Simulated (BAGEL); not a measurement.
**RI-MP2/cc-pVDZ (density fitting with qzvpp-jkfit) run of C3H4ClF (SMILES C/C(Cl)=C/F)**

What is the energy change on altering one bond length of C3H4ClF at RI-MP2/cc-pVDZ (density fitting with qzvpp-jkfit)? 

The results are computed with BAGEL 1.2.2.

1 further run of the same task is left out (set aside as unsound or not needed).

### Step 1. The structure to begin with

C3H4ClF has 9 atoms, charge 0, and is taken as a singlet. As SMILES, `C/C(Cl)=C/F`. Geometry: relaxed at PBE0-D4/def2-TZVP.

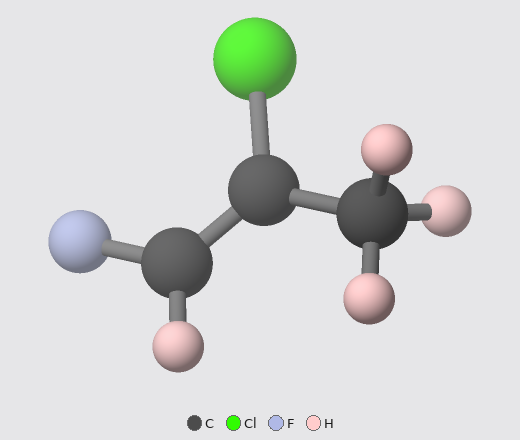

Viewed from a chosen angle; carbon dark grey, chlorine green, fluorine light blue, hydrogen pink.

### Step 2. The energy at RI-MP2/cc-pVDZ (density fitting with qzvpp-jkfit)

Contents of calc.json:

```json
{ "bagel": [

{
  "title": "molecule",
  "basis": "cc-pvdz.json",
  "df_basis": "qzvpp-jkfit",
  "angstrom": true,
  "geometry": [
    { "atom": "C", "xyz": [   -0.262400,   -1.054600,   -0.407800 ] },
    { "atom": "C", "xyz": [    0.365700,    0.109200,    0.268100 ] },
    { "atom": "Cl", "xyz": [    1.840500,   -0.196100,    1.104900 ] },
    { "atom": "C", "xyz": [   -0.148300,    1.329600,    0.251200 ] },
    { "atom": "F", "xyz": [    0.417300,    2.368500,    0.857300 ] },
    { "atom": "H", "xyz": [   -0.494700,   -1.841200,    0.314300 ] },
    { "atom": "H", "xyz": [    0.413700,   -1.478800,   -1.154200 ] },
    { "atom": "H", "xyz": [   -1.186400,   -0.753900,   -0.905100 ] },
    { "atom": "H", "xyz": [   -1.071600,    1.574900,   -0.259700 ] }
  ]
},
{ "title": "hf" },
{ "title": "mp2", "ncore": 9 }

]}
```

The basis set cc-pVDZ is read from a file made from the Basis Set Exchange's data (not shown).

The run is started by

```bash
$ BAGEL_NUM_THREADS=1 BAGEL calc.json > calc.out
```

Standard output:

```text
* using 1 threads per process

  ===============================================================
  ===============================================================

  *** Geometry ***

  { "atom" : "C", "xyz" : [     -0.495864,     -1.992905,     -0.770630 ] },
  { "atom" : "C", "xyz" : [      0.691073,      0.206358,      0.506636 ] },
  { "atom" : "Cl", "xyz" : [      3.478041,     -0.370575,      2.087958 ] },
  { "atom" : "C", "xyz" : [     -0.280246,      2.512580,      0.474699 ] },
  { "atom" : "F", "xyz" : [      0.788583,      4.475816,      1.620062 ] },
  { "atom" : "H", "xyz" : [     -0.934848,     -3.479364,      0.593941 ] },
  { "atom" : "H", "xyz" : [      0.781780,     -2.794527,     -2.181122 ] },
  { "atom" : "H", "xyz" : [     -2.241971,     -1.424665,     -1.710391 ] },
  { "atom" : "H", "xyz" : [     -2.025031,      2.976130,     -0.490762 ] },

  Number of auxiliary basis functions:      502

  Since a DF basis is specified, we compute 2- and 3-index integrals:
    o Being stored without compression. Storage requirement is 0.035 GB

  Number of basis functions:       94
  Number of electrons      :       48

    * METHOD: MOLECULE                             0.24

  *** RHF ***

  === Nuclear Repulsion ===
   215.4625212528

      * DIIS with orbital gradients will be used.

  === RHF iteration (cc-pvdz.json) ===
      0       -674.71301320          0.01142760           0.08
      1       -674.82751777          0.00561374           0.08
      2       -674.85250675          0.00156601           0.08
      3       -674.85499412          0.00040978           0.07
      4       -674.85512662          0.00009157           0.07
      5       -674.85513677          0.00003788           0.08
      6       -674.85513820          0.00001464           0.08
      7       -674.85513856          0.00000390           0.07
      8       -674.85513858          0.00000170           0.07
      9       -674.85513859          0.00000067           0.08
     10       -674.85513859          0.00000025           0.08
     11       -674.85513859          0.00000011           0.08
     12       -674.85513859          0.00000004           0.07
     13       -674.85513859          0.00000002           0.08
     14       -674.85513859          0.00000001           0.08
    * SCF iteration converged.

    * Permanent dipole moment:
           (    0.837696,     0.461223,     0.632085) a.u.

    * METHOD: HF                                   1.32

  *** RHF ***

  === Nuclear Repulsion ===
   215.4625212528

      * DIIS with orbital gradients will be used.

  === RHF iteration (cc-pvdz.json) ===
      0       -674.85513859          0.00000000           0.08
    * SCF iteration converged.

    * Permanent dipole moment:
           (    0.837697,     0.461223,     0.632085) a.u.

  === DF-MP2 calculation ===

    * freezing 9 orbitals
    * 3-index integral transformation done
    * assembly done

      MP2 correlation energy:   -0.7261157864      0.06

      MP2 total energy:       -675.5812543749

    * METHOD: MP2                                  0.23

  ===============================================================
```

Wall time 2 s (1 thread of Arm Neoverse V2, shared host); peak memory 0.13 GiB.

### Step 3. The distorted shape, same level

Contents of mp2.json:

```json
{ "bagel": [

{
  "title": "molecule",
  "basis": "cc-pvdz.json",
  "df_basis": "qzvpp-jkfit",
  "angstrom": true,
  "geometry": [
    { "atom": "C", "xyz": [   -2.032126,   -0.688247,   -1.411941 ] },
    { "atom": "C", "xyz": [   -1.404026,    0.475553,   -0.736041 ] },
    { "atom": "Cl", "xyz": [    1.840500,   -0.196100,    1.104900 ] },
    { "atom": "C", "xyz": [   -1.918026,    1.695953,   -0.752941 ] },
    { "atom": "F", "xyz": [   -1.352426,    2.734853,   -0.146841 ] },
    { "atom": "H", "xyz": [   -2.264426,   -1.474847,   -0.689841 ] },
    { "atom": "H", "xyz": [   -1.356026,   -1.112447,   -2.158341 ] },
    { "atom": "H", "xyz": [   -2.956126,   -0.387547,   -1.909241 ] },
    { "atom": "H", "xyz": [   -2.841326,    1.941253,   -1.263841 ] }
  ]
},
{
  "title": "hf"
},
{
  "title": "mp2",
  "ncore": 9
}

]}
```

The basis set cc-pVDZ is read from a file made from the Basis Set Exchange's data (not shown).

The run is started by

```bash
$ BAGEL_NUM_THREADS=1 BAGEL mp2.json > mp2.out
```

Standard output:

```text
* using 1 threads per process

  ===============================================================
  ===============================================================

  *** Geometry ***

  { "atom" : "C", "xyz" : [     -3.840162,     -1.300598,     -2.668182 ] },
  { "atom" : "C", "xyz" : [     -2.653225,      0.898665,     -1.390916 ] },
  { "atom" : "Cl", "xyz" : [      3.478041,     -0.370575,      2.087958 ] },
  { "atom" : "C", "xyz" : [     -3.624544,      3.204887,     -1.422852 ] },
  { "atom" : "F", "xyz" : [     -2.555715,      5.168123,     -0.277489 ] },
  { "atom" : "H", "xyz" : [     -4.279145,     -2.787057,     -1.303611 ] },
  { "atom" : "H", "xyz" : [     -2.562518,     -2.102220,     -4.078673 ] },
  { "atom" : "H", "xyz" : [     -5.586269,     -0.732358,     -3.607943 ] },
  { "atom" : "H", "xyz" : [     -5.369328,      3.668437,     -2.388313 ] },

  Number of auxiliary basis functions:      502

  Since a DF basis is specified, we compute 2- and 3-index integrals:
    o Being stored without compression. Storage requirement is 0.035 GB

  Number of basis functions:       94
  Number of electrons      :       48

    * METHOD: MOLECULE                             0.23

  *** RHF ***

  === Nuclear Repulsion ===
   168.0766792204

      * DIIS with orbital gradients will be used.

  === RHF iteration (cc-pvdz.json) ===
      0       -674.37046398          0.01259472           0.09
      1       -673.94313372          0.02013994           0.08
      2       -674.55990911          0.00719339           0.08
      3       -674.60693137          0.00340527           0.09
      4       -674.62223392          0.00141282           0.09
      5       -674.62601334          0.00040133           0.09
      6       -674.62675834          0.00035373           0.09
      7       -674.62731999          0.00022150           0.09
      8       -674.62801472          0.00015941           0.09
      9       -674.62826327          0.00008370           0.09
     10       -674.62839841          0.00003973           0.09
     11       -674.62840517          0.00002036           0.09
     12       -674.62840932          0.00000835           0.09
     13       -674.62840961          0.00000523           0.09
     14       -674.62840968          0.00000203           0.09
     15       -674.62840969          0.00000119           0.08
     16       -674.62840969          0.00000035           0.09
     17       -674.62840969          0.00000018           0.09
     18       -674.62840969          0.00000007           0.08
     19       -674.62840969          0.00000004           0.09
     20       -674.62840969          0.00000003           0.08
     21       -674.62840969          0.00000003           0.08
     22       -674.62840969          0.00000002           0.08
     23       -674.62840969          0.00000001           0.08
    * SCF iteration converged.

    * Permanent dipole moment:
           (    4.052983,    -0.252109,     2.444771) a.u.

    * METHOD: HF                                   2.23

  *** RHF ***

  === Nuclear Repulsion ===
   168.0766792204

      * DIIS with orbital gradients will be used.

  === RHF iteration (cc-pvdz.json) ===
      0       -674.62840969          0.00000001           0.08
    * SCF iteration converged.

    * Permanent dipole moment:
           (    4.052983,    -0.252109,     2.444771) a.u.

  === DF-MP2 calculation ===

    * freezing 9 orbitals
    * 3-index integral transformation done
    * assembly done

      MP2 correlation energy:   -0.7553896994      0.06

      MP2 total energy:       -675.3837993906

    * METHOD: MP2                                  0.25

  ===============================================================
```

Run time: 2.9 s. Hardware: 1 thread of Arm Neoverse V2, shared host; peak memory 0.14 GiB.

### Step 4. What came out

At RI-MP2/cc-pVDZ (density fitting with qzvpp-jkfit), 9 core orbitals frozen:

| quantity | value |
| --- | --- |
| first shape: total energy | -675.58125 Eh |
| first shape: correlation energy (9 core orbitals frozen) | -726.1 mEh |
| distorted shape: total energy | -675.38380 Eh |
| distorted shape: correlation energy (9 core orbitals frozen) | -755.4 mEh |
| energy change with the C2–Cl3 bond stretched from 1.723 to 3.790 Å | 5.373 eV |

One bond (distorted shape) is far stretched, which a spin-restricted single reference describes badly; perturbation theory on it can break down and give far too much correlation. With the C2–Cl3 bond stretched from 1.723 to 3.790 Å the energy rises by 5.37 eV (518 kJ/mol). The first shape isn't relaxed at this level, so the change isn't measured from a minimum. A restricted reference can't describe the breaking bond well at this length.
